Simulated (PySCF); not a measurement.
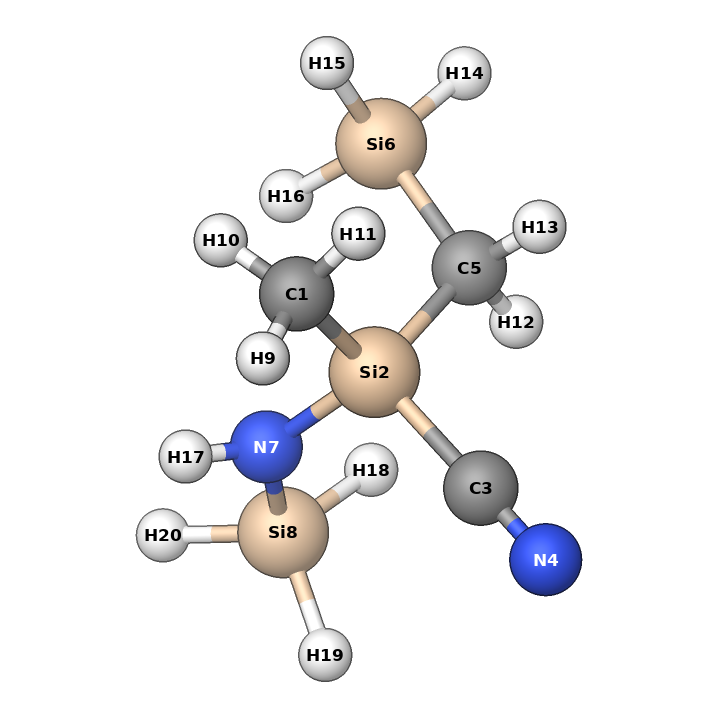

Computed geometry: GFN2-xTB optimisation. No frequency run is at hand to confirm it as a minimum. Electric field gradients from the ground-state density, PBE0/pcSseg-1 (PySCF 2.14.0), non-relativistic apart from any core potentials.

Give the largest field-gradient component, the quadrupole coupling constant and the asymmetry for 14N at N4 (Q = 20.44 mb), 14N at N7 (Q = 20.44 mb), 2H at H9 (Q = 2.86 mb), 2H at H10 (Q = 2.86 mb).

```csv
atom,V_zz (a.u.),e²qQ/h (MHz),η
N4,−1.152,−5.53,0.03
N7,−0.765,−3.67,0.42
H9,0.323,0.217,0.01
H10,0.324,0.218,0.01
```

The geometry is semi-empirical. Around Si such bond lengths and angles can be off by a tenth of an ångström or more and by several degrees, and values that hang on the shape move with them.

Cost: the PBE0/pcSseg-1 NMR shielding run behind this (20 atoms in its input) needed 2.2 min (wall time) on one thread of Intel Xeon at 2.5 GHz, with a peak memory of 0.9 GiB. The host was shared with other jobs, which can slow a run.
